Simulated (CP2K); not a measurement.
# 2-chlorothiophene: bond lengths and angles

2-chlorothiophene (C₄H₃ClS), its geometry optimised with PBE in CP2K. Hydrogen atoms carry no label.

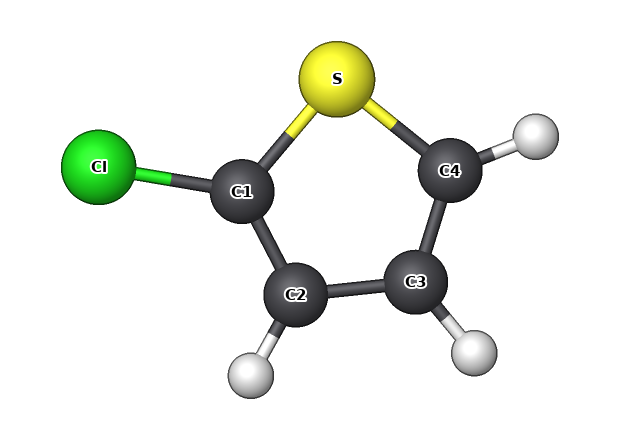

All atoms other than hydrogen lie in one plane, to within 0.01 Å. Among the bonds without hydrogen the shortest is a C–C bond with 1.376 Å, the longest a C–S bond with 1.729 Å.

```
 bond  length (Å)
Cl–C1       1.721
C1–C2       1.377
 C1–S       1.729
C2–C3       1.424
C3–C4       1.376
 C4–S       1.721
```

```
   angle  degrees
Cl–C1–C2    127.3
 Cl–C1–S    120.5
 C2–C1–S    112.2
C1–C2–C3    111.6
C2–C3–C4    113.0
 C3–C4–S    111.7
 C1–S–C4     91.4
```

Measured cost: 2.9 min on 2 threads of Arm Neoverse V2, shared host (CP2K, relaxation, PBE, C4H3ClS, 9 atoms, basis TZV2P-MOLOPT).
